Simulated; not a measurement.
## Run report: SiNH7O, molecular dynamics (part 1 of 4)

SiNH7O, computed with RHF/def2-SVP.

It belongs to a series of runs on one base structure; here: dynamics from the highest image of the converged band. Figures and captions count atoms from 1; the log counts them from 0 in places.

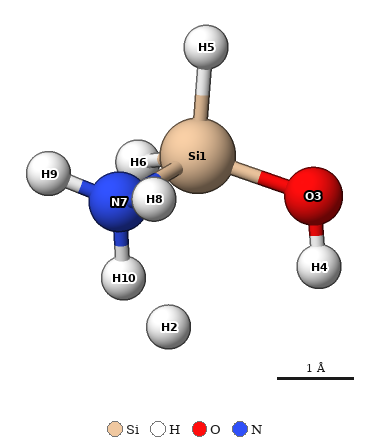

Fig. 1: The starting structure (ball-and-stick view, seen at a tilt; atoms are numbered from 1 in the order of the input).

**Input**
```yaml
crystal:
  periodic: [false, false, false]
  atoms:
    - { symbol: Si, position_ang: [0.243846, 0.358944, -0.331658] }
    - { symbol: H, position_ang: [0.727708, -0.600883, 1.702835] }
    - { symbol: O, position_ang: [1.498822, -0.584826, -0.77349] }
    - { symbol: H, position_ang: [1.745238, -1.19832, -0.091943] }
    - { symbol: H, position_ang: [0.063384, 1.255807, -1.498033] }
    - { symbol: H, position_ang: [-1.081623, -0.152773, 0.014315] }
    - { symbol: "N", position_ang: [0.761651, 1.594048, 0.972236] }
    - { symbol: H, position_ang: [1.663899, 2.015509, 0.807332] }
    - { symbol: H, position_ang: [0.092307, 2.306404, 1.224406] }
    - { symbol: H, position_ang: [0.834168, 0.749791, 1.680002] }
basis:
  gaussian: { orbitals: def2-SVP }
hamiltonian:
  xc: hf
md:
  timestep: 0.5
  n_steps: 200
  ensemble: nve
  temperature: 300.0
  initial_velocities: maxwell_boltzmann
  seed: 7766
```

Machine: 2 threads of Arm Neoverse V2, 24 GiB of memory available, shared host.

Command:
```bash
dft run input.yaml --threads 2 --pin off --max-ram 3072MiB --backend cpu --events-out ev --progress --plain --runs-dir out
```

**The program's output**
```
Engine: dft, aarch64-unknown-linux-gnu
Functional definition: HF
  exchange = exact_x
  correlation = 0
852 factors; integrals over basis functions are off by at most 4.7e-4 eV
mean field evaluation 1: about -11482.2166 eV, gradient 3.6e1 eV
mean field evaluation 2: about -11482.2495 eV, gradient 3.6e1 eV
mean field evaluation 4: about -11485.0662 eV, gradient 3.1e0 eV
mean field evaluation 8: about -11485.0997 eV, gradient 2.0e-1 eV
mean field -11485.09984772 eV, -422.0696345233 hartree, gradient 1.4e-5 eV, S^2 0.000000; 0 other end points of the search recorded, 0 dependent functions left out
the calculation of the forces begins
reference -11485.09984772 eV, -422.0696345233 hartree; 18, 18 occupied and 63, 63 virtual orbitals, 852 factors
md step     0: t =     0.00 fs  T =   300.0 K  F+E_penalty+E_count = -11485.09984772 eV  E_kin = 0.310224 eV  conserved = -11484.78962372 eV  (33 SCF iters)
these checks for a lower state are left out or cut short: starts, cluster_reference, orbital_swaps, neighbouring_geometries, increment
852 factors; integrals over basis functions are off by at most 4.7e-4 eV
mean field evaluation 16: about -11485.0924 eV, gradient 1.1e-4 eV
mean field -11485.09236950 eV, -422.0693597041 hartree, gradient 1.4e-5 eV, S^2 0.000000; 0 other end points of the search recorded, 0 dependent functions left out
the calculation of the forces begins
reference -11485.09236950 eV, -422.0693597041 hartree; 18, 18 occupied and 63, 63 virtual orbitals, 852 factors
md step     1: t =     0.50 fs  T =   292.9 K  F+E_penalty+E_count = -11485.09236950 eV  E_kin = 0.302931 eV  conserved = -11484.78943838 eV  (32 SCF iters)
[... from here on the SCF iterations and repeated set-up lines of each step are left out, up to the last step ...]
md step     2: t =     1.00 fs  T =   274.0 K  F+E_penalty+E_count = -11485.07234302 eV  E_kin = 0.283291 eV  conserved = -11484.78905246 eV  (32 SCF iters)
md step     3: t =     1.50 fs  T =   248.6 K  F+E_penalty+E_count = -11485.04570955 eV  E_kin = 0.257078 eV  conserved = -11484.78863153 eV  (32 SCF iters)
md step     4: t =     2.00 fs  T =   223.1 K  F+E_penalty+E_count = -11485.01905562 eV  E_kin = 0.230732 eV  conserved = -11484.78832366 eV  (25 SCF iters)
md step     5: t =     2.50 fs  T =   202.2 K  F+E_penalty+E_count = -11484.99726808 eV  E_kin = 0.209058 eV  conserved = -11484.78820992 eV  (24 SCF iters)
md step     6: t =     3.00 fs  T =   187.5 K  F+E_penalty+E_count = -11484.98220529 eV  E_kin = 0.193913 eV  conserved = -11484.78829250 eV  (25 SCF iters)
md step     7: t =     3.50 fs  T =   178.1 K  F+E_penalty+E_count = -11484.97263708 eV  E_kin = 0.184130 eV  conserved = -11484.78850681 eV  (25 SCF iters)
md step     8: t =     4.00 fs  T =   170.7 K  F+E_penalty+E_count = -11484.96526446 eV  E_kin = 0.176516 eV  conserved = -11484.78874850 eV  (25 SCF iters)
md step     9: t =     4.50 fs  T =   162.0 K  F+E_penalty+E_count = -11484.95639520 eV  E_kin = 0.167495 eV  conserved = -11484.78889987 eV  (32 SCF iters)
md step    10: t =     5.00 fs  T =   149.8 K  F+E_penalty+E_count = -11484.94380767 eV  E_kin = 0.154942 eV  conserved = -11484.78886558 eV  (32 SCF iters)
md step    11: t =     5.50 fs  T =   135.0 K  F+E_penalty+E_count = -11484.92819646 eV  E_kin = 0.139570 eV  conserved = -11484.78862619 eV  (26 SCF iters)
md step    12: t =     6.00 fs  T =   120.9 K  F+E_penalty+E_count = -11484.91335992 eV  E_kin = 0.125070 eV  conserved = -11484.78829029 eV  (26 SCF iters)
md step    13: t =     6.50 fs  T =   112.6 K  F+E_penalty+E_count = -11484.90445948 eV  E_kin = 0.116394 eV  conserved = -11484.78806502 eV  (25 SCF iters)
md step    14: t =     7.00 fs  T =   112.9 K  F+E_penalty+E_count = -11484.90487251 eV  E_kin = 0.116752 eV  conserved = -11484.78812101 eV  (25 SCF iters)
md step    15: t =     7.50 fs  T =   121.1 K  F+E_penalty+E_count = -11484.91368324 eV  E_kin = 0.125240 eV  conserved = -11484.78844336 eV  (26 SCF iters)
md step    16: t =     8.00 fs  T =   132.6 K  F+E_penalty+E_count = -11484.92593805 eV  E_kin = 0.137110 eV  conserved = -11484.78882816 eV  (32 SCF iters)
md step    17: t =     8.50 fs  T =   141.8 K  F+E_penalty+E_count = -11484.93568637 eV  E_kin = 0.146648 eV  conserved = -11484.78903807 eV  (32 SCF iters)
md step    18: t =     9.00 fs  T =   145.6 K  F+E_penalty+E_count = -11484.93956502 eV  E_kin = 0.150603 eV  conserved = -11484.78896166 eV  (32 SCF iters)
md step    19: t =     9.50 fs  T =   145.0 K  F+E_penalty+E_count = -11484.93856629 eV  E_kin = 0.149916 eV  conserved = -11484.78864993 eV  (32 SCF iters)
md step    20: t =    10.00 fs  T =   144.2 K  F+E_penalty+E_count = -11484.93735812 eV  E_kin = 0.149114 eV  conserved = -11484.78824446 eV  (32 SCF iters)
md step    21: t =    10.50 fs  T =   149.2 K  F+E_penalty+E_count = -11484.94216452 eV  E_kin = 0.154284 eV  conserved = -11484.78788018 eV  (32 SCF iters)
md step    22: t =    11.00 fs  T =   165.4 K  F+E_penalty+E_count = -11484.95866804 eV  E_kin = 0.171041 eV  conserved = -11484.78762714 eV  (34 SCF iters)
md step    23: t =    11.50 fs  T =   196.7 K  F+E_penalty+E_count = -11484.99087039 eV  E_kin = 0.203385 eV  conserved = -11484.78748520 eV  (32 SCF iters)
md step    24: t =    12.00 fs  T =   245.3 K  F+E_penalty+E_count = -11485.04105409 eV  E_kin = 0.253642 eV  conserved = -11484.78741231 eV  (31 SCF iters)
md step    25: t =    12.50 fs  T =   312.5 K  F+E_penalty+E_count = -11485.11046568 eV  E_kin = 0.323106 eV  conserved = -11484.78735997 eV  (31 SCF iters)
md step    26: t =    13.00 fs  T =   399.3 K  F+E_penalty+E_count = -11485.20019042 eV  E_kin = 0.412874 eV  conserved = -11484.78731650 eV  (31 SCF iters)
md step    27: t =    13.50 fs  T =   506.9 K  F+E_penalty+E_count = -11485.31154469 eV  E_kin = 0.524152 eV  conserved = -11484.78739230 eV  (30 SCF iters)
md step    28: t =    14.00 fs  T =   635.1 K  F+E_penalty+E_count = -11485.44470474 eV  E_kin = 0.656724 eV  conserved = -11484.78798062 eV  (31 SCF iters)
md step    29: t =    14.50 fs  T =   777.0 K  F+E_penalty+E_count = -11485.59335401 eV  E_kin = 0.803465 eV  conserved = -11484.78988933 eV  (29 SCF iters)
md step    30: t =    15.00 fs  T =   909.2 K  F+E_penalty+E_count = -11485.73411763 eV  E_kin = 0.940206 eV  conserved = -11484.79391193 eV  (29 SCF iters)
md step    31: t =    15.50 fs  T =   986.6 K  F+E_penalty+E_count = -11485.81892528 eV  E_kin = 1.020258 eV  conserved = -11484.79866695 eV  (30 SCF iters)
md step    32: t =    16.00 fs  T =   972.3 K  F+E_penalty+E_count = -11485.80267879 eV  E_kin = 1.005394 eV  conserved = -11484.79728486 eV  (30 SCF iters)
md step    33: t =    16.50 fs  T =   924.0 K  F+E_penalty+E_count = -11485.74003686 eV  E_kin = 0.955528 eV  conserved = -11484.78450932 eV  (31 SCF iters)
md step    34: t =    17.00 fs  T =  1011.2 K  F+E_penalty+E_count = -11485.82433923 eV  E_kin = 1.045656 eV  conserved = -11484.77868353 eV  (30 SCF iters)
md step    35: t =    17.50 fs  T =  1294.2 K  F+E_penalty+E_count = -11486.13092057 eV  E_kin = 1.338326 eV  conserved = -11484.79259443 eV  (30 SCF iters)
md step    36: t =    18.00 fs  T =  1608.1 K  F+E_penalty+E_count = -11486.46584876 eV  E_kin = 1.662938 eV  conserved = -11484.80291053 eV  (31 SCF iters)
md step    37: t =    18.50 fs  T =  1794.7 K  F+E_penalty+E_count = -11486.65713988 eV  E_kin = 1.855877 eV  conserved = -11484.80126304 eV  (30 SCF iters)
md step    38: t =    19.00 fs  T =  1842.8 K  F+E_penalty+E_count = -11486.70130115 eV  E_kin = 1.905654 eV  conserved = -11484.79564694 eV  (31 SCF iters)
md step    39: t =    19.50 fs  T =  1817.0 K  F+E_penalty+E_count = -11486.66995220 eV  E_kin = 1.878969 eV  conserved = -11484.79098292 eV  (30 SCF iters)
md step    40: t =    20.00 fs  T =  1782.4 K  F+E_penalty+E_count = -11486.63120750 eV  E_kin = 1.843139 eV  conserved = -11484.78806876 eV  (31 SCF iters)
md step    41: t =    20.50 fs  T =  1782.9 K  F+E_penalty+E_count = -11486.63017168 eV  E_kin = 1.843634 eV  conserved = -11484.78653756 eV  (30 SCF iters)
md step    42: t =    21.00 fs  T =  1842.1 K  F+E_penalty+E_count = -11486.69102010 eV  E_kin = 1.904873 eV  conserved = -11484.78614759 eV  (31 SCF iters)
md step    43: t =    21.50 fs  T =  1965.5 K  F+E_penalty+E_count = -11486.81955178 eV  E_kin = 2.032494 eV  conserved = -11484.78705736 eV  (30 SCF iters)
md step    44: t =    22.00 fs  T =  2138.0 K  F+E_penalty+E_count = -11487.00070201 eV  E_kin = 2.210878 eV  conserved = -11484.78982442 eV  (31 SCF iters)
md step    45: t =    22.50 fs  T =  2316.9 K  F+E_penalty+E_count = -11487.19105486 eV  E_kin = 2.395910 eV  conserved = -11484.79514478 eV  (33 SCF iters)
md step    46: t =    23.00 fs  T =  2426.8 K  F+E_penalty+E_count = -11487.31197401 eV  E_kin = 2.509509 eV  conserved = -11484.80246464 eV  (30 SCF iters)
md step    47: t =    23.50 fs  T =  2380.4 K  F+E_penalty+E_count = -11487.26749719 eV  E_kin = 2.461485 eV  conserved = -11484.80601262 eV  (29 SCF iters)
md step    48: t =    24.00 fs  T =  2172.8 K  F+E_penalty+E_count = -11487.04095892 eV  E_kin = 2.246893 eV  conserved = -11484.79406601 eV  (30 SCF iters)
md step    49: t =    24.50 fs  T =  1995.0 K  F+E_penalty+E_count = -11486.83835915 eV  E_kin = 2.062946 eV  conserved = -11484.77541307 eV  (30 SCF iters)
md step    50: t =    25.00 fs  T =  2061.3 K  F+E_penalty+E_count = -11486.91593887 eV  E_kin = 2.131600 eV  conserved = -11484.78433910 eV  (32 SCF iters)
md step    51: t =    25.50 fs  T =  2275.6 K  F+E_penalty+E_count = -11487.15574941 eV  E_kin = 2.353195 eV  conserved = -11484.80255431 eV  (31 SCF iters)
md step    52: t =    26.00 fs  T =  2396.2 K  F+E_penalty+E_count = -11487.28215577 eV  E_kin = 2.477875 eV  conserved = -11484.80428041 eV  (29 SCF iters)
md step    53: t =    26.50 fs  T =  2351.0 K  F+E_penalty+E_count = -11487.22866139 eV  E_kin = 2.431110 eV  conserved = -11484.79755101 eV  (29 SCF iters)
md step    54: t =    27.00 fs  T =  2206.9 K  F+E_penalty+E_count = -11487.07339879 eV  E_kin = 2.282102 eV  conserved = -11484.79129664 eV  (29 SCF iters)
md step    55: t =    27.50 fs  T =  2048.6 K  F+E_penalty+E_count = -11486.90590653 eV  E_kin = 2.118453 eV  conserved = -11484.78745396 eV  (31 SCF iters)
md step    56: t =    28.00 fs  T =  1934.4 K  F+E_penalty+E_count = -11486.78580158 eV  E_kin = 2.000295 eV  conserved = -11484.78550652 eV  (31 SCF iters)
md step    57: t =    28.50 fs  T =  1895.0 K  F+E_penalty+E_count = -11486.74451714 eV  E_kin = 1.959598 eV  conserved = -11484.78491921 eV  (25 SCF iters)
md step    58: t =    29.00 fs  T =  1939.6 K  F+E_penalty+E_count = -11486.79142221 eV  E_kin = 2.005726 eV  conserved = -11484.78569620 eV  (25 SCF iters)
md step    59: t =    29.50 fs  T =  2055.0 K  F+E_penalty+E_count = -11486.91344156 eV  E_kin = 2.125056 eV  conserved = -11484.78838519 eV  (32 SCF iters)
md step    60: t =    30.00 fs  T =  2199.1 K  F+E_penalty+E_count = -11487.06774929 eV  E_kin = 2.273994 eV  conserved = -11484.79375502 eV  (32 SCF iters)
md step    61: t =    30.50 fs  T =  2294.5 K  F+E_penalty+E_count = -11487.17403195 eV  E_kin = 2.372718 eV  conserved = -11484.80131419 eV  (32 SCF iters)
md step    62: t =    31.00 fs  T =  2250.0 K  F+E_penalty+E_count = -11487.13187666 eV  E_kin = 2.326641 eV  conserved = -11484.80523538 eV  (30 SCF iters)
md step    63: t =    31.50 fs  T =  2054.7 K  F+E_penalty+E_count = -11486.91839757 eV  E_kin = 2.124694 eV  conserved = -11484.79370345 eV  (32 SCF iters)
md step    64: t =    32.00 fs  T =  1892.9 K  F+E_penalty+E_count = -11486.73285028 eV  E_kin = 1.957385 eV  conserved = -11484.77546509 eV  (32 SCF iters)
md step    65: t =    32.50 fs  T =  1973.9 K  F+E_penalty+E_count = -11486.82555032 eV  E_kin = 2.041195 eV  conserved = -11484.78435512 eV  (33 SCF iters)
md step    66: t =    33.00 fs  T =  2202.2 K  F+E_penalty+E_count = -11487.07931751 eV  E_kin = 2.277265 eV  conserved = -11484.80205228 eV  (31 SCF iters)
md step    67: t =    33.50 fs  T =  2342.9 K  F+E_penalty+E_count = -11487.22615237 eV  E_kin = 2.422758 eV  conserved = -11484.80339394 eV  (34 SCF iters)
md step    68: t =    34.00 fs  T =  2329.7 K  F+E_penalty+E_count = -11487.20575176 eV  E_kin = 2.409092 eV  conserved = -11484.79665977 eV  (31 SCF iters)
md step    69: t =    34.50 fs  T =  2230.0 K  F+E_penalty+E_count = -11487.09673126 eV  E_kin = 2.306005 eV  conserved = -11484.79072598 eV  (32 SCF iters)
md step    70: t =    35.00 fs  T =  2124.2 K  F+E_penalty+E_count = -11486.98396424 eV  E_kin = 2.196609 eV  conserved = -11484.78735565 eV  (32 SCF iters)
md step    71: t =    35.50 fs  T =  2063.7 K  F+E_penalty+E_count = -11486.91987041 eV  E_kin = 2.134018 eV  conserved = -11484.78585217 eV  (33 SCF iters)
md step    72: t =    36.00 fs  T =  2072.8 K  F+E_penalty+E_count = -11486.92897343 eV  E_kin = 2.143412 eV  conserved = -11484.78556164 eV  (33 SCF iters)
md step    73: t =    36.50 fs  T =  2156.1 K  F+E_penalty+E_count = -11487.01599681 eV  E_kin = 2.229563 eV  conserved = -11484.78643420 eV  (34 SCF iters)
md step    74: t =    37.00 fs  T =  2299.0 K  F+E_penalty+E_count = -11487.16640681 eV  E_kin = 2.377382 eV  conserved = -11484.78902476 eV  (32 SCF iters)
md step    75: t =    37.50 fs  T =  2461.0 K  F+E_penalty+E_count = -11487.33900060 eV  E_kin = 2.544830 eV  conserved = -11484.79417026 eV  (32 SCF iters)
md step    76: t =    38.00 fs  T =  2568.1 K  F+E_penalty+E_count = -11487.45708580 eV  E_kin = 2.655597 eV  conserved = -11484.80148846 eV  (32 SCF iters)
md step    77: t =    38.50 fs  T =  2532.6 K  F+E_penalty+E_count = -11487.42412916 eV  E_kin = 2.618869 eV  conserved = -11484.80525997 eV  (30 SCF iters)
md step    78: t =    39.00 fs  T =  2345.9 K  F+E_penalty+E_count = -11487.21963391 eV  E_kin = 2.425863 eV  conserved = -11484.79377109 eV  (32 SCF iters)
md step    79: t =    39.50 fs  T =  2191.2 K  F+E_penalty+E_count = -11487.04184066 eV  E_kin = 2.265864 eV  conserved = -11484.77597663 eV  (32 SCF iters)
md step    80: t =    40.00 fs  T =  2271.2 K  F+E_penalty+E_count = -11487.13410740 eV  E_kin = 2.348613 eV  conserved = -11484.78549406 eV  (33 SCF iters)
md step    81: t =    40.50 fs  T =  2482.1 K  F+E_penalty+E_count = -11487.37003825 eV  E_kin = 2.566671 eV  conserved = -11484.80336734 eV  (32 SCF iters)
md step    82: t =    41.00 fs  T =  2586.1 K  F+E_penalty+E_count = -11487.47863722 eV  E_kin = 2.674211 eV  conserved = -11484.80442590 eV  (31 SCF iters)
md step    83: t =    41.50 fs  T =  2520.7 K  F+E_penalty+E_count = -11487.40378601 eV  E_kin = 2.606624 eV  conserved = -11484.79716215 eV  (31 SCF iters)
md step    84: t =    42.00 fs  T =  2361.0 K  F+E_penalty+E_count = -11487.23218313 eV  E_kin = 2.441466 eV  conserved = -11484.79071698 eV  (32 SCF iters)
md step    85: t =    42.50 fs  T =  2194.7 K  F+E_penalty+E_count = -11487.05657221 eV  E_kin = 2.269505 eV  conserved = -11484.78706692 eV  (32 SCF iters)
md step    86: t =    43.00 fs  T =  2077.5 K  F+E_penalty+E_count = -11486.93379981 eV  E_kin = 2.148261 eV  conserved = -11484.78553892 eV  (32 SCF iters)
md step    87: t =    43.50 fs  T =  2034.2 K  F+E_penalty+E_count = -11486.88891092 eV  E_kin = 2.103553 eV  conserved = -11484.78535835 eV  (34 SCF iters)
md step    88: t =    44.00 fs  T =  2068.1 K  F+E_penalty+E_count = -11486.92495611 eV  E_kin = 2.138607 eV  conserved = -11484.78634869 eV  (33 SCF iters)
md step    89: t =    44.50 fs  T =  2162.8 K  F+E_penalty+E_count = -11487.02551291 eV  E_kin = 2.236523 eV  conserved = -11484.78899006 eV  (35 SCF iters)
md step    90: t =    45.00 fs  T =  2276.9 K  F+E_penalty+E_count = -11487.14855929 eV  E_kin = 2.354479 eV  conserved = -11484.79408059 eV  (32 SCF iters)
md step    91: t =    45.50 fs  T =  2337.5 K  F+E_penalty+E_count = -11487.21839199 eV  E_kin = 2.417198 eV  conserved = -11484.80119390 eV  (33 SCF iters)
md step    92: t =    46.00 fs  T =  2260.4 K  F+E_penalty+E_count = -11487.14201958 eV  E_kin = 2.337484 eV  conserved = -11484.80453606 eV  (29 SCF iters)
md step    93: t =    46.50 fs  T =  2043.8 K  F+E_penalty+E_count = -11486.90590339 eV  E_kin = 2.113416 eV  conserved = -11484.79248720 eV  (31 SCF iters)
md step    94: t =    47.00 fs  T =  1877.5 K  F+E_penalty+E_count = -11486.71618070 eV  E_kin = 1.941473 eV  conserved = -11484.77470810 eV  (31 SCF iters)
md step    95: t =    47.50 fs  T =  1964.1 K  F+E_penalty+E_count = -11486.81579003 eV  E_kin = 2.031050 eV  conserved = -11484.78474037 eV  (26 SCF iters)
md step    96: t =    48.00 fs  T =  2193.6 K  F+E_penalty+E_count = -11487.07118633 eV  E_kin = 2.268405 eV  conserved = -11484.80278160 eV  (31 SCF iters)
md step    97: t =    48.50 fs  T =  2324.6 K  F+E_penalty+E_count = -11487.20779998 eV  E_kin = 2.403771 eV  conserved = -11484.80402851 eV  (30 SCF iters)
md step    98: t =    49.00 fs  T =  2291.4 K  F+E_penalty+E_count = -11487.16654298 eV  E_kin = 2.369527 eV  conserved = -11484.79701623 eV  (31 SCF iters)
md step    99: t =    49.50 fs  T =  2166.2 K  F+E_penalty+E_count = -11487.03066262 eV  E_kin = 2.240031 eV  conserved = -11484.79063202 eV  (30 SCF iters)
md step   100: t =    50.00 fs  T =  2035.9 K  F+E_penalty+E_count = -11486.89212552 eV  E_kin = 2.105295 eV  conserved = -11484.78683015 eV  (31 SCF iters)
md step   101: t =    50.50 fs  T =  1958.2 K  F+E_penalty+E_count = -11486.81002975 eV  E_kin = 2.024898 eV  conserved = -11484.78513174 eV  (32 SCF iters)
md step   102: t =    51.00 fs  T =  1960.2 K  F+E_penalty+E_count = -11486.81192386 eV  E_kin = 2.026968 eV  conserved = -11484.78495590 eV  (32 SCF iters)
md step   103: t =    51.50 fs  T =  2044.9 K  F+E_penalty+E_count = -11486.90075289 eV  E_kin = 2.114585 eV  conserved = -11484.78616773 eV  (32 SCF iters)
md step   104: t =    52.00 fs  T =  2192.8 K  F+E_penalty+E_count = -11487.05668711 eV  E_kin = 2.267528 eV  conserved = -11484.78915878 eV  (31 SCF iters)
md step   105: t =    52.50 fs  T =  2357.3 K  F+E_penalty+E_count = -11487.23228842 eV  E_kin = 2.437681 eV  conserved = -11484.79460778 eV  (30 SCF iters)
md step   106: t =    53.00 fs  T =  2460.5 K  F+E_penalty+E_count = -11487.34635926 eV  E_kin = 2.544397 eV  conserved = -11484.80196183 eV  (31 SCF iters)
md step   107: t =    53.50 fs  T =  2414.9 K  F+E_penalty+E_count = -11487.30248811 eV  E_kin = 2.497243 eV  conserved = -11484.80524490 eV  (30 SCF iters)
```

The run behind this (10 atoms in its input) needed 95 s (wall time) on 2 threads of Arm Neoverse V2. The machine was shared with other jobs. The program was a development build.
